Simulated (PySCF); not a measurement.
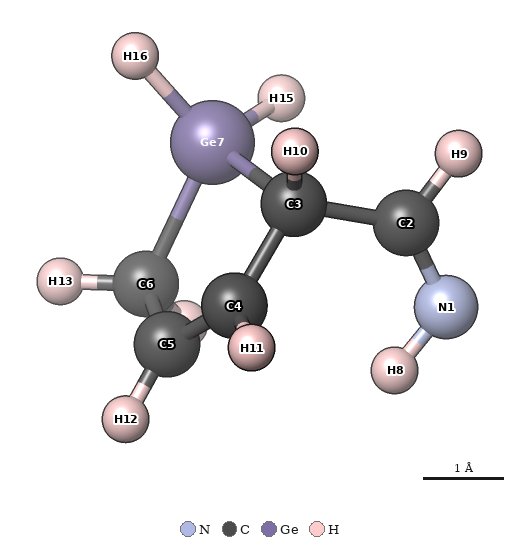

Fig. 1: The structure as given in the input (ball-and-stick view, seen at a tilt; atoms are numbered from 1 in the order of the input). Sticks mark near contacts.

## Run report: C5H9GeN, excited-state calculation

The run: excited-state calculation of C5H9GeN. Method and program: TDA revPBE/def2-SVPD, vertical, gas phase, core orbitals frozen in the response (PySCF 2.14.0).

The geometry comes from this level: GFN2-xTB. It belongs to a series of runs on one base structure; here: revPBE/def2-SVPD; 1 states, TDA.

Input:
```
{"job": {"kind": "uv", "xc": "revPBE", "basis": "def2-SVPD", "nstates": 1, "ntriplets": 0, "tda": true}, "charge": 0, "multiplicity": 1}
N      1.917185    -1.152808    -1.075265
C      1.917909    -0.140363    -0.333540
C      0.884965     0.285885     0.657999
C     -0.033384    -0.833026     1.049180
C     -1.235252    -0.931569     0.501364
C     -1.713111     0.108114    -0.468943
Ge    -0.365598     1.553115    -0.277880
H      1.114501    -1.769647    -0.940530
H      2.759346     0.540818    -0.447207
H      1.379508     0.726876     1.525877
H      0.339727    -1.570490     1.746444
H     -1.901648    -1.750925     0.734353
H     -2.738101     0.406052    -0.245575
H     -1.712715    -0.295720    -1.483938
H      0.170657     2.131285    -1.559149
H     -0.791589     2.701350     0.605401
```

The first line tells a small driver script what to run in PySCF; the rest is the geometry in Å.

Hardware: 1 CPU thread, shared host.

Launched with:
```bash
OMP_NUM_THREADS=1 python <driver script> task.json out
```

Output:
```
coarse grid: 60688 points
cycle   1  E = -2326.8740208471  dE =  1.021e-01  |g| = 7.816e-01  |ddm| = 7.673e+00
cycle   2  E = -2326.5626965859  dE =  3.113e-01  |g| = 1.375e+00  |ddm| = 8.308e+00
cycle   3  E = -2326.9735178531  dE = -4.108e-01  |g| = 3.059e-01  |ddm| = 7.265e+00
cycle   4  E = -2326.9945889846  dE = -2.107e-02  |g| = 8.816e-02  |ddm| = 8.474e-01
cycle   5  E = -2326.9962279454  dE = -1.639e-03  |g| = 3.560e-02  |ddm| = 2.659e-01
cycle   6  E = -2326.9965146618  dE = -2.867e-04  |g| = 1.432e-02  |ddm| = 8.380e-02
cycle   7  E = -2326.9965638238  dE = -4.916e-05  |g| = 4.850e-03  |ddm| = 3.542e-02
cycle   8  E = -2326.9965700101  dE = -6.186e-06  |g| = 7.717e-04  |ddm| = 9.563e-03
final grid: 128424 points
cycle   9  E = -2326.9964694882  dE =  2.749e-08  |g| = 1.455e-03  |ddm| = 2.387e-02
cycle  10  E = -2326.9964673160  dE =  2.172e-06  |g| = 3.163e-03  |ddm| = 1.020e-02
cycle  11  E = -2326.9964699937  dE = -2.678e-06  |g| = 5.194e-04  |ddm| = 7.178e-03
cycle  12  E = -2326.9964700652  dE = -7.151e-08  |g| = 6.693e-05  |ddm| = 1.143e-03
cycle  13  E = -2326.9964700663  dE = -1.028e-09  |g| = 2.786e-05  |ddm| = 2.392e-04
cycle  14  E = -2326.9964700664  dE = -1.510e-10  |g| = 9.749e-06  |ddm| = 8.594e-05
```

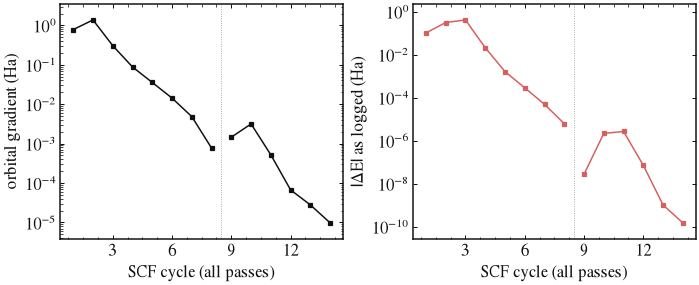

Fig. 2: Convergence of the self-consistent field: orbital gradient and size of the energy change against the SCF cycle. The dotted line marks the change from a coarse to the final integration grid. The first 8 cycles use a coarse grid, the final grid takes over at cycle 9, and the field converges after 14 cycles in all.

```
converged SCF energy = -2326.9964700664

Static polarisability (au): isotropic 94.918, principal 82.026 99.246 103.481

Singlet excitations
state   eV       nm        f      main configurations
  1   4.6893    264.4   0.00580   H->L 0.66, H->L+1 0.34
```

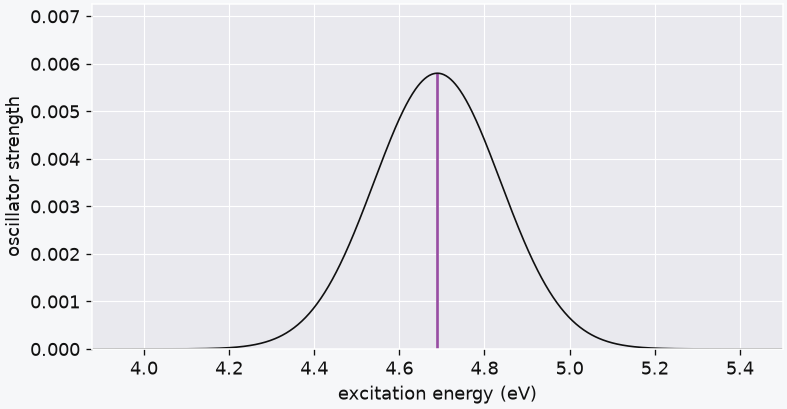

Fig. 3: Computed excitations as sticks (degenerate states added up, dark ones marked on the axis), with a Gaussian envelope of 0.35 eV full width at half maximum, scaled to the tallest. Of the 1 states the lowest lies at 4.69 eV (f = 0.006); the strongest line is at 4.69 eV, or 264 nm (f = 0.006).

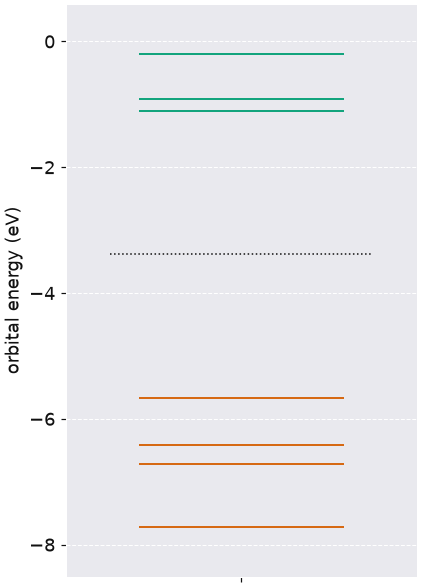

Fig. 4: Orbital energies near the frontier; the dotted line parts filled from empty levels, and levels within 0.02 eV of each other stand side by side. Highest filled −5.67 eV, lowest empty −1.10 eV, 4.57 eV apart.

Results in brief:

- outcome: converged
- total energy: −2326.996470 hartree
- HOMO: −5.67 eV
- LUMO: −1.10 eV
- dipole moment: 2.68 D
- mean polarisability: 94.92 a.u.
- lowest excitation: 4.69 eV
- wall time: 74 s
- peak memory: 0.77 GiB

Settings chosen away from the usual ones: revPBE/def2-SVPD; 1 states, TDA. Spin–orbit coupling is left out, which matters for the heavy atoms.

Hardware: one thread of Arm Neoverse N1. The machine was shared with other jobs.
